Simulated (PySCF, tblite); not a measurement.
# C4H4O2: tautomers, NMR shifts, part 2 of 3

tblite 0.8.0 and PySCF 2.14.0. Atoms count from 0.

## 10. Geometry optimisation with GFN2-xTB

This step treats C4H4O2, `OC(O)=C1C=C1`.

The job: settings as JSON, then the geometry in Å.

```
{"job": {"kind": "relax", "xc": "GFN2-xTB", "basis": "xTB"}, "charge": 0, "multiplicity": 1}
O     -1.550100     1.053400     0.749800
C     -0.953600    -0.089800     0.235900
O     -1.727600    -1.194900    -0.036300
C      0.363000    -0.113100     0.069200
C      1.662400    -0.663800    -0.249600
C      1.628700     0.576500     0.183200
H     -1.692000     1.803800     0.092600
H     -2.193700    -1.348800    -0.910600
H      2.282100    -1.484600    -0.632800
H      2.198600     1.470600     0.453600
```

What it wrote:

```text
step      E/eV     max force
  0    -505.49236    1.671
  1    -505.55925    2.458
  2    -505.64021    1.043
  3    -505.67579    0.642
  4    -505.70841    0.458
  5    -505.72214    0.414
  6    -505.73015    0.391
  7    -505.73754    0.318
  8    -505.75046    0.284
  9    -505.76141    0.324
 10    -505.76788    0.249
 11    -505.77280    0.188
 12    -505.77766    0.231
 13    -505.78374    0.335
 14    -505.79120    0.321
 15    -505.79839    0.244
 16    -505.80650    0.354
 17    -505.81740    0.392
 18    -505.80324    1.477
 19    -505.83578    0.336
 20    -505.84538    0.264
 21    -505.78679    2.166
 22    -505.86085    0.218
 23    -505.86722    0.193
 24    -505.86742    1.223
 25    -505.88187    0.326
 26    -505.88716    0.342
 27    -505.90518    0.796
 28    -505.91559    0.268
 29    -505.92403    0.290
 30    -505.93996    0.469
 31    -505.95211    0.339
 32    -505.96135    0.435
 33    -505.96948    0.339
 34    -505.97801    0.512
 35    -505.99067    0.483
 36    -505.99895    0.207
 37    -506.00231    0.204
 38    -506.00736    0.358
 39    -506.01104    0.232
 40    -506.01504    0.123
 41    -506.01707    0.089
 42    -506.01796    0.081
 43    -506.01861    0.080
 44    -506.01979    0.103
 45    -506.02138    0.149
 46    -506.02309    0.157
 47    -506.02490    0.105
 48    -506.02686    0.111
 49    -506.02833    0.121
 50    -506.02959    0.105
 51    -506.03044    0.074
 52    -506.03101    0.075
 53    -506.03143    0.050
 54    -506.03171    0.036
 55    -506.03191    0.034
 56    -506.03208    0.037
 57    -506.03230    0.053
 58    -506.03260    0.061
 59    -506.03292    0.059
 60    -506.03324    0.053
 61    -506.03357    0.057
 62    -506.03392    0.052
 63    -506.03425    0.056
 64    -506.03453    0.049
 65    -506.03476    0.028
 66    -506.03491    0.023
 67    -506.03498    0.020
 68    -506.03501    0.024
 69    -506.03504    0.018
 70    -506.03508    0.017
 71    -506.03511    0.015
 72    -506.03512    0.014
 73    -506.03513    0.010
 74    -506.03514    0.010
 75    -506.03516    0.008
```

Along the way: (not every step is listed)

| step | energy from step 0 (eV) | largest force (eV/Å) |
| --- | --- | --- |
| 0 | 0.0000 | 1.6712 |
| 1 | -0.0669 | 2.4582 |
| 2 | -0.1479 | 1.0433 |
| 3 | -0.1834 | 0.6420 |
| 4 | -0.2160 | 0.4583 |
| 5 | -0.2298 | 0.4145 |
| 6 | -0.2378 | 0.3911 |
| 7 | -0.2452 | 0.3182 |
| 8 | -0.2581 | 0.2837 |
| 14 | -0.2988 | 0.3210 |
| 20 | -0.3530 | 0.2641 |
| 26 | -0.3948 | 0.3418 |
| 32 | -0.4690 | 0.4347 |
| 38 | -0.5150 | 0.3578 |
| 44 | -0.5274 | 0.1025 |
| 50 | -0.5372 | 0.1049 |
| 56 | -0.5397 | 0.0366 |
| 62 | -0.5416 | 0.0519 |
| 68 | -0.5426 | 0.0237 |
| 70 | -0.5427 | 0.0175 |
| 71 | -0.5427 | 0.0152 |
| 72 | -0.5428 | 0.0139 |
| 73 | -0.5428 | 0.0102 |
| 74 | -0.5428 | 0.0099 |
| 75 | -0.5428 | 0.0081 |

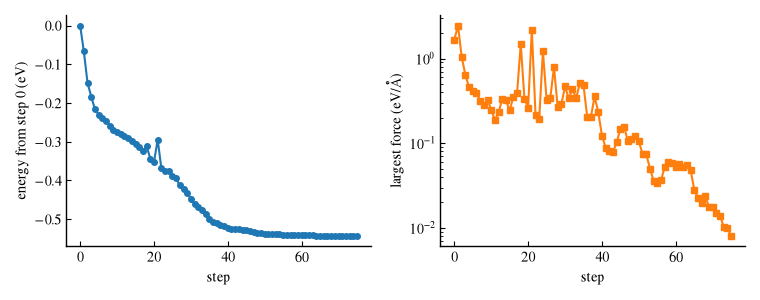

Energy and largest force along the relaxation.

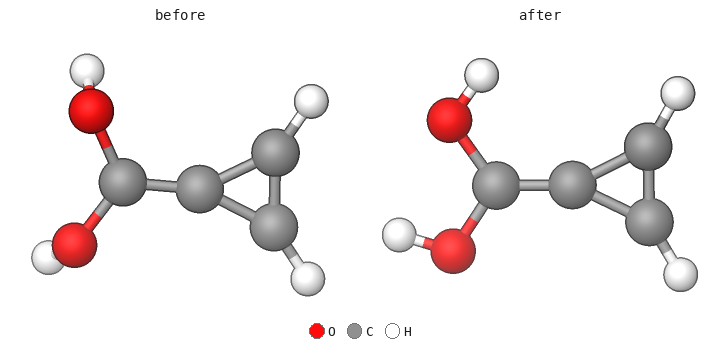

The geometry before (left) and after (right).

Distances of close pairs at the start and the end, largest changes first:

| bond | before (Å) | after (Å) | change (Å) |
| --- | --- | --- | --- |
| O0–H6 | 1.008 | 0.961 | -0.047 |
| O2–H7 | 1.003 | 0.964 | -0.038 |
| C4–H8 | 1.098 | 1.061 | -0.036 |
| C5–H9 | 1.094 | 1.063 | -0.032 |
| C3–C5 | 1.446 | 1.467 | +0.021 |
| C3–C4 | 1.447 | 1.467 | +0.020 |
| C1–C3 | 1.327 | 1.307 | -0.020 |
| C1–O2 | 1.376 | 1.369 | -0.007 |

The final coordinates are the input of the step that follows.

## 11. Vibrational analysis with GFN2-xTB

The job: settings as JSON, then the geometry in Å.

```
{"job": {"kind": "ir", "xc": "GFN2-xTB", "basis": "xTB"}, "charge": 0, "multiplicity": 1}
O     -1.787389     0.884715     0.253784
C     -0.927070    -0.163808    -0.046981
O     -1.611798    -1.305363    -0.368526
C      0.377607    -0.080537    -0.026229
C      1.730422    -0.623781    -0.189377
C      1.642167     0.636192     0.172544
H     -1.274773     1.668971     0.467314
H     -2.548985    -1.087108    -0.302942
H      2.311772    -1.475981    -0.438039
H      2.105812     1.556008     0.433395
```

What it wrote:

```text
mode    cm-1     km/mol
  1     157.0      3.15
  2     158.2      1.13
  3     247.4     55.74
  4     272.3      1.76
  5     332.5    236.15
  6     400.9     15.18
  7     432.2     80.05
  8     531.6      2.30
  9     670.5      0.90
 10     727.2     35.06
 11     728.7     16.65
 12     844.3      0.38
 13     928.5     29.26
 14     942.2     14.03
 15    1068.3    138.71
 16    1114.9    119.66
 17    1252.7    299.66
 18    1280.1    295.42
 19    1663.5     46.75
 20    2002.2     24.37
 21    3219.9      6.29
 22    3251.2      3.51
 23    3540.9     55.88
 24    3591.8     10.30
ZPE 175.607  H(298)-E 195.887  G(298)-E 97.088 kJ/mol  S 331.37 J/(mol K)
```

The strongest bands and the atoms that carry them (share of the mass-weighted mode):

| cm⁻¹ | km/mol | atoms |
| --- | --- | --- |
| 247 | 55.7 | C4 24 %, H7 19 %, H8 13 %, C3 13 % |
| 332 | 236.2 | H6 57 %, H7 21 % |
| 432 | 80.0 | C1 75 %, O0 11 % |
| 1068 | 138.7 | H7 25 %, H6 19 %, C1 16 %, O2 10 % |
| 1115 | 119.7 | H6 39 %, H7 22 %, O0 16 %, C1 15 % |
| 1253 | 299.7 | C1 50 %, H6 21 %, O2 17 % |
| 1280 | 295.4 | H7 32 %, C1 21 %, C3 15 % |
| 3541 | 55.9 | H7 94 % |

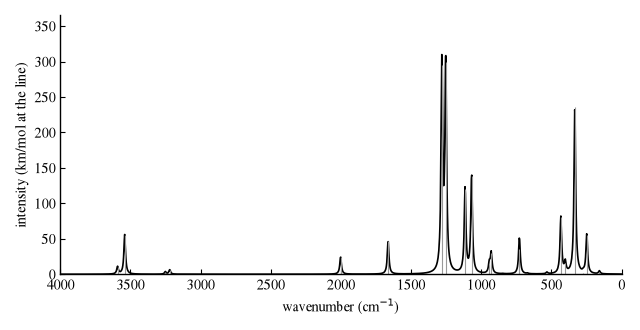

The infrared spectrum from these modes, unscaled. Lines are broadened to a width of 14 cm⁻¹ (Lorentzian).

## 12. Geometry optimisation at PBE0-D3(BJ)/def2-SVP

This step treats C4H4O2, `OC(O)=C1C=C1`.

The job, as its differences from that of step 11:

```diff
@@ -1,2 +1,2 @@
-{"job": {"kind": "ir", "xc": "GFN2-xTB", "basis": "xTB"}, "charge": 0, "multiplicity": 1}
+{"job": {"xc": "PBE0", "basis": "def2-SVP", "d3": "d3bj", "grid": 1, "kind": "geom"}, "charge": 0, "multiplicity": 1}
 O     -1.787389     0.884715     0.253784
```

What it wrote:

```text
step   0  E = -304.57498478  max force = 0.031093
step   1  E = -304.57512682  max force = 0.006711
step   2  E = -304.57639850  max force = 0.004671
step   3  E = -304.57629689  max force = 0.008437
step   4  E = -304.57706432  max force = 0.004566
step   5  E = -304.57719470  max force = 0.003382
step   6  E = -304.57755993  max force = 0.002681
step   7  E = -304.57761538  max force = 0.002984
step   8  E = -304.57770778  max force = 0.001810
step   9  E = -304.57774565  max force = 0.000588
step  10  E = -304.57775990  max force = 0.000333
optimisation converged
```

Run time: 1.7 min. Hardware: 1 thread of Intel Xeon at 2.50GHz, shared host; peak memory 0.43 GiB.

Along the way: (the energy doesn't fall at every step)

| step | energy from step 0 (eV) | largest force component (eV/Å) |
| --- | --- | --- |
| 0 | 0.0000 | 1.5989 |
| 1 | -0.0039 | 0.3451 |
| 2 | -0.0385 | 0.2402 |
| 3 | -0.0357 | 0.4338 |
| 4 | -0.0566 | 0.2348 |
| 5 | -0.0601 | 0.1739 |
| 6 | -0.0701 | 0.1379 |
| 7 | -0.0716 | 0.1534 |
| 8 | -0.0741 | 0.0931 |
| 9 | -0.0751 | 0.0302 |
| 10 | -0.0755 | 0.0171 |

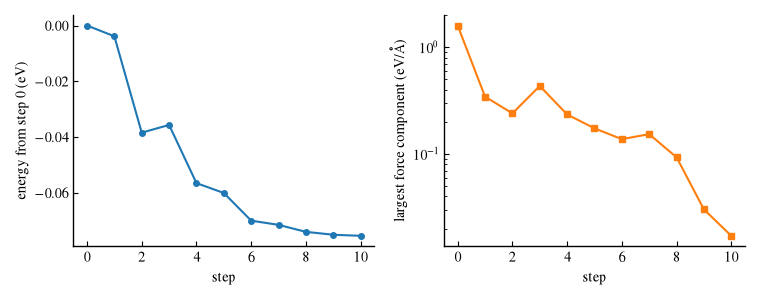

Energy and largest force along the relaxation.

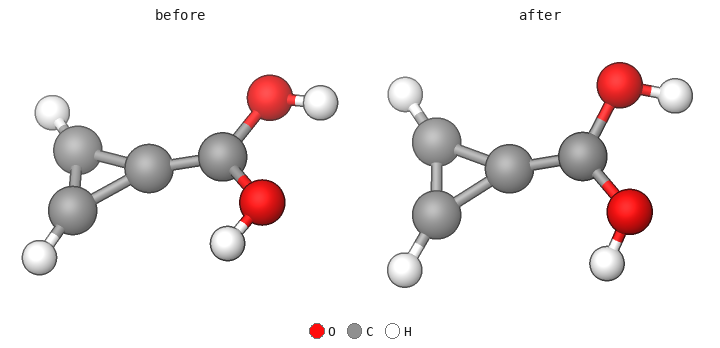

The geometry before (left) and after (right).

Distances of close pairs at the start and the end, largest changes first:

| bond | before (Å) | after (Å) | change (Å) |
| --- | --- | --- | --- |
| C4–H8 | 1.061 | 1.087 | +0.026 |
| C5–H9 | 1.063 | 1.087 | +0.025 |
| O0–C1 | 1.389 | 1.370 | -0.019 |
| C1–C3 | 1.307 | 1.325 | +0.018 |
| C1–O2 | 1.369 | 1.353 | -0.016 |
| C3–C4 | 1.467 | 1.452 | -0.015 |
| C3–C5 | 1.467 | 1.459 | -0.009 |
| O0–H6 | 0.961 | 0.962 | +0.001 |

The end geometry stands in the next job.

| at the end point | value |
| --- | --- |
| point group (found at 0.08 Å tolerance) | C1 |
| rotational constants (GHz, main isotopes) | 8.330, 2.703, 2.047 |
| dipole moment (D) | 2.43 |

## 13. Harmonic vibrations (C4H4O2, OC(O)=C1C=C1): PBE0-D3(BJ)/def2-SVP

The job: settings as JSON, then the geometry in Å.

```
{"job": {"xc": "PBE0", "basis": "def2-SVP", "d3": "d3bj", "grid": 2, "kind": "hessian"}, "charge": 0, "multiplicity": 1}
O     -1.807255     0.951487    -0.004471
C     -0.954144    -0.116946     0.079694
O     -1.630646    -1.275361     0.256652
C      0.368785    -0.048441     0.039435
C      1.684089    -0.661617     0.070211
C      1.648969     0.650114     0.017826
H     -1.314397     1.707753    -0.337537
H     -2.436728    -1.214381    -0.271553
H      2.268654    -1.576499     0.116134
H      2.190988     1.592129    -0.010947
```

What it wrote:

```text
coarse grid: 9000 points
cycle   1  E = -304.4110476294  dE =  1.221e+00  |g| = 7.599e-01  |ddm| = 3.603e+00
cycle   2  E = -304.3490027959  dE =  6.204e-02  |g| = 9.716e-01  |ddm| = 1.798e+00
cycle   3  E = -304.5206661226  dE = -1.717e-01  |g| = 9.411e-02  |ddm| = 1.046e+00
cycle   4  E = -304.5222021078  dE = -1.536e-03  |g| = 4.859e-02  |ddm| = 1.380e-01
cycle   5  E = -304.5227668753  dE = -5.648e-04  |g| = 1.213e-02  |ddm| = 5.625e-02
cycle   6  E = -304.5227996345  dE = -3.276e-05  |g| = 3.870e-03  |ddm| = 1.585e-02
cycle   7  E = -304.5228029190  dE = -3.285e-06  |g| = 1.178e-03  |ddm| = 5.084e-03
final grid: 88736 points
cycle   8  E = -304.5777458204  dE = -1.552e-05  |g| = 8.656e-03  |ddm| = 2.576e-02
cycle   9  E = -304.5777247091  dE =  2.111e-05  |g| = 1.320e-02  |ddm| = 1.971e-02
cycle  10  E = -304.5777615236  dE = -3.681e-05  |g| = 1.231e-03  |ddm| = 1.262e-02
cycle  11  E = -304.5777618737  dE = -3.501e-07  |g| = 2.170e-04  |ddm| = 1.386e-03
cycle  12  E = -304.5777618833  dE = -9.596e-09  |g| = 8.352e-05  |ddm| = 2.859e-04
cycle  13  E = -304.5777618849  dE = -1.593e-09  |g| = 2.442e-05  |ddm| = 9.920e-05
cycle  14  E = -304.5777618850  dE = -1.373e-10  |g| = 7.847e-06  |ddm| = 3.015e-05
cycle  15  E = -304.5777618850  dE = -1.558e-11  |g| = 1.910e-06  |ddm| = 1.022e-05
converged SCF energy = -304.5777618850

mode    cm-1
  1     169.3
  2     229.6
  3     254.3
  4     274.1
  5     322.7
  6     467.0
  7     517.9
  8     562.8
  9     611.0
 10     744.7
 11     879.4
 12     930.8
 13     948.9
 14    1068.0
 15    1133.7
 16    1200.5
 17    1354.8
 18    1400.4
 19    1678.9
 20    1985.7
 21    3284.2
 22    3331.6
 23    3841.3
 24    3905.6
ZPE 186.002  H(298)-E 205.324  G(298)-E 108.463 kJ/mol  S 324.87 J/(mol K)
```

Wall time 5.3 min (1 thread of Intel Xeon at 2.50GHz, shared host); peak memory 1.6 GiB.

Zero-point energy 186.00 kJ/mol (xTB gave 175.61).

## 14. Single point (C4H4O2, OC(O)=C1C=C1): wB97X-D3(BJ)/def2-TZVP

Geometry: PBE0-D3(BJ)/def2-SVP.

The job, as its differences from that of step 13:

```diff
@@ -1,2 +1,2 @@
-{"job": {"xc": "PBE0", "basis": "def2-SVP", "d3": "d3bj", "grid": 2, "kind": "hessian"}, "charge": 0, "multiplicity": 1}
+{"job": {"kind": "sp", "xc": "wB97X", "basis": "def2-TZVP", "d3": "d3bj", "grid": 2}, "charge": 0, "multiplicity": 1}
 O     -1.807255     0.951487    -0.004471
```

What it wrote:

```text
coarse grid: 9000 points
cycle   1  E = -305.2439397144  dE =  1.465e+00  |g| = 7.592e-01  |ddm| = 2.778e+00
cycle   2  E = -305.2710469202  dE = -2.711e-02  |g| = 7.368e-01  |ddm| = 3.415e+00
cycle   3  E = -305.3558285267  dE = -8.478e-02  |g| = 6.268e-02  |ddm| = 1.582e+00
cycle   4  E = -305.3565547051  dE = -7.262e-04  |g| = 2.956e-02  |ddm| = 1.005e-01
cycle   5  E = -305.3567489272  dE = -1.942e-04  |g| = 8.794e-03  |ddm| = 4.427e-02
cycle   6  E = -305.3567675958  dE = -1.867e-05  |g| = 1.837e-03  |ddm| = 1.237e-02
cycle   7  E = -305.3567683952  dE = -7.995e-07  |g| = 7.088e-04  |ddm| = 4.775e-03
final grid: 88736 points
cycle   8  E = -305.3496408929  dE = -4.491e-05  |g| = 4.545e-03  |ddm| = 5.384e-02
cycle   9  E = -305.3496410916  dE = -1.986e-07  |g| = 4.352e-03  |ddm| = 8.384e-03
cycle  10  E = -305.3496440509  dE = -2.959e-06  |g| = 3.558e-04  |ddm| = 6.381e-03
cycle  11  E = -305.3496440783  dE = -2.735e-08  |g| = 1.560e-04  |ddm| = 8.213e-04
cycle  12  E = -305.3496440836  dE = -5.349e-09  |g| = 3.489e-05  |ddm| = 3.126e-04
converged SCF energy = -305.3496440836
```

Run time: 24 s. Hardware: 1 thread of Intel Xeon at 2.50GHz, shared host; peak memory 0.69 GiB.

## 15. Single point (C₄H₄O₂, OC(O)=C1C=C1): wB97X-D3(BJ)/def2-TZVP in acetonitrile

Geometry: PBE0-D3(BJ)/def2-SVP.

The job, as its differences from that of step 14:

```diff
@@ -1,2 +1,2 @@
-{"job": {"kind": "sp", "xc": "wB97X", "basis": "def2-TZVP", "d3": "d3bj", "grid": 2}, "charge": 0, "multiplicity": 1}
+{"job": {"kind": "sp", "xc": "wB97X", "basis": "def2-TZVP", "d3": "d3bj", "grid": 2, "solvent": "acetonitrile"}, "charge": 0, "multiplicity": 1}
 O     -1.807255     0.951487    -0.004471
```

What it wrote:

```text
final grid: 88736 points
cycle   1  E = -305.3638703047  dE = -1.461e-03  |g| = 2.636e-02  |ddm| = 6.281e-01
cycle   2  E = -305.3640119295  dE = -1.416e-04  |g| = 1.980e-02  |ddm| = 9.863e-02
cycle   3  E = -305.3640894593  dE = -7.753e-05  |g| = 4.512e-03  |ddm| = 3.675e-02
cycle   4  E = -305.3640978977  dE = -8.438e-06  |g| = 1.692e-03  |ddm| = 1.925e-02
cycle   5  E = -305.3640992138  dE = -1.316e-06  |g| = 5.161e-04  |ddm| = 8.062e-03
cycle   6  E = -305.3640993143  dE = -1.005e-07  |g| = 1.626e-04  |ddm| = 1.962e-03
cycle   7  E = -305.3640993326  dE = -1.830e-08  |g| = 6.503e-05  |ddm| = 9.947e-04
cycle   8  E = -305.3640993352  dE = -2.589e-09  |g| = 2.406e-05  |ddm| = 2.971e-04
converged SCF energy = -305.3640993352
```

Run time: 26 s. Hardware: 1 thread of Intel Xeon at 2.50GHz, shared host; peak memory 0.78 GiB.

## 16. Single point (C4H4O2, OC(O)=C1C=C1): wB97X-D3(BJ)/def2-TZVP in acetone

Geometry: PBE0-D3(BJ)/def2-SVP.

The job, as its differences from that of step 15:

```diff
@@ -1,2 +1,2 @@
-{"job": {"kind": "sp", "xc": "wB97X", "basis": "def2-TZVP", "d3": "d3bj", "grid": 2, "solvent": "acetonitrile"}, "charge": 0, "multiplicity": 1}
+{"job": {"kind": "sp", "xc": "wB97X", "basis": "def2-TZVP", "d3": "d3bj", "grid": 2, "solvent": "acetone"}, "charge": 0, "multiplicity": 1}
 O     -1.807255     0.951487    -0.004471
```

What it wrote:

```text
final grid: 88736 points
cycle   1  E = -305.3633678510  dE = -1.362e-03  |g| = 2.558e-02  |ddm| = 6.083e-01
cycle   2  E = -305.3634980338  dE = -1.302e-04  |g| = 1.933e-02  |ddm| = 9.421e-02
cycle   3  E = -305.3635716532  dE = -7.362e-05  |g| = 4.318e-03  |ddm| = 3.602e-02
cycle   4  E = -305.3635792943  dE = -7.641e-06  |g| = 1.624e-03  |ddm| = 1.787e-02
cycle   5  E = -305.3635805067  dE = -1.212e-06  |g| = 4.971e-04  |ddm| = 7.582e-03
cycle   6  E = -305.3635805987  dE = -9.194e-08  |g| = 1.543e-04  |ddm| = 1.814e-03
cycle   7  E = -305.3635806150  dE = -1.634e-08  |g| = 6.206e-05  |ddm| = 9.133e-04
cycle   8  E = -305.3635806173  dE = -2.315e-09  |g| = 2.289e-05  |ddm| = 2.742e-04
converged SCF energy = -305.3635806173
```

It took 26 s on 1 thread of Intel Xeon at 2.50GHz, shared host; peak memory 0.75 GiB.

## 17. Single point (C₄H₄O₂, OC(O)=C1C=C1): wB97X-D3(BJ)/def2-TZVP in cyclohexane

Geometry: PBE0-D3(BJ)/def2-SVP.

The job, as its differences from that of step 16:

```diff
@@ -1,2 +1,2 @@
-{"job": {"kind": "sp", "xc": "wB97X", "basis": "def2-TZVP", "d3": "d3bj", "grid": 2, "solvent": "acetone"}, "charge": 0, "multiplicity": 1}
+{"job": {"kind": "sp", "xc": "wB97X", "basis": "def2-TZVP", "d3": "d3bj", "grid": 2, "solvent": "cyclohexane"}, "charge": 0, "multiplicity": 1}
 O     -1.807255     0.951487    -0.004471
```

What it wrote:

```text
final grid: 88736 points
cycle   1  E = -305.3552471807  dE = -2.317e-04  |g| = 1.172e-02  |ddm| = 2.638e-01
cycle   2  E = -305.3552649987  dE = -1.782e-05  |g| = 9.796e-03  |ddm| = 4.078e-02
cycle   3  E = -305.3552833066  dE = -1.831e-05  |g| = 1.610e-03  |ddm| = 2.033e-02
cycle   4  E = -305.3552841764  dE = -8.698e-07  |g| = 6.190e-04  |ddm| = 4.339e-03
cycle   5  E = -305.3552843491  dE = -1.727e-07  |g| = 2.006e-04  |ddm| = 2.386e-03
cycle   6  E = -305.3552843623  dE = -1.313e-08  |g| = 5.008e-05  |ddm| = 5.419e-04
cycle   7  E = -305.3552843639  dE = -1.584e-09  |g| = 2.014e-05  |ddm| = 3.003e-04
converged SCF energy = -305.3552843639
```

Wall time 24 s (1 thread of Intel Xeon at 2.50GHz, shared host); peak memory 0.75 GiB.

## 18. Tautomers: wB97X-D3(BJ)/def2-TZVP

This step combines the energies above: geometries from PBE0-D3(BJ)/def2-SVP, zero-point and thermal terms from PBE0-D3(BJ)/def2-SVP.

The job: settings as JSON, then the geometry in Å.

```
{"job": {"kind": "ta", "tautomers": ["OC(O)=C1C=C1"], "geom": {"xc": "PBE0", "basis": "def2-SVP", "d3": "d3bj", "grid": 1}, "hess": 1, "level": {"xc": "wB97X", "basis": "def2-TZVP", "d3": "d3bj", "solvents": ["acetonitrile", "acetone", "cyclohexane"]}}, "charge": 0, "multiplicity": 1}
O      1.193591    -0.591127    -1.263624
C      1.015715    -0.266466    -0.117379
O      1.993168    -0.270900     0.799171
C     -0.286770     0.184093     0.460081
C     -1.554149    -0.348860    -0.147689
C     -1.264695     0.871001    -0.451714
H      2.792804    -0.573000     0.341654
H     -0.237661     0.437424     1.528477
H     -2.181310    -1.232079    -0.220522
H     -1.459983     1.801446    -0.975880
```

Output (the driver's rows laid out field by field):

```text
tautomers, wB97X-D3(BJ)/def2-TZVP // PBE0-D3(BJ)/def2-SVP

row 1
  formula                 C4H4O2
  charge                  0
  multiplicity            1
  smiles                  O=C(O)C1C=C1
  kept                    yes
  pieces                  1
  point_group             Cs
  electronic              0.0
  enthalpy                0.0
  free_energy             0.0
  solution                acetonitrile 0.0, acetone 0.0, cyclohexane 0.0
  share_gas               1.0
  share_solution          acetonitrile 1.0, acetone 1.0, cyclohexane 1.0

row 2
  formula                 C4H4O2
  charge                  0
  multiplicity            1
  smiles                  OC(O)=C1C=C1
  kept                    yes
  pieces                  1
  point_group             C1
  electronic              183.85
  enthalpy                180.93
  free_energy             177.56
  solution                acetonitrile 172.74, acetone 173.0, cyclohexane 176.25
  share_gas               7.813e-32
  share_solution          acetonitrile 5.461e-31, acetone 4.917e-31, cyclohexane 1.325e-31
```

It took 18 min on 1 thread of Intel Xeon at 2.50GHz, shared host; peak memory 0.75 GiB.

Energies above the first form (kJ/mol, gas phase, 298 K for the thermal columns):

| no. | tautomer | electronic | enthalpy | free energy |
| --- | --- | --- | --- | --- |
| form 0 | O=C(O)C1C=C1 | 0.0 | 0.0 | 0.0 |
| form 1 | OC(O)=C1C=C1 | 183.8 | 180.9 | 177.6 |

Free energies in a continuum (kJ/mol, same sign): acetone: form 0 0.0, form 1 173.0; acetonitrile: form 0 0.0, form 1 172.7; cyclohexane: form 0 0.0, form 1 176.2.

Shares at 298 K in the gas phase: 0: 100 %, 1: 0 %.

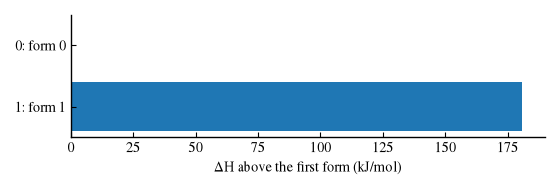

Energies above the first form, as enthalpies.

(Continued in part 3 of 3.)
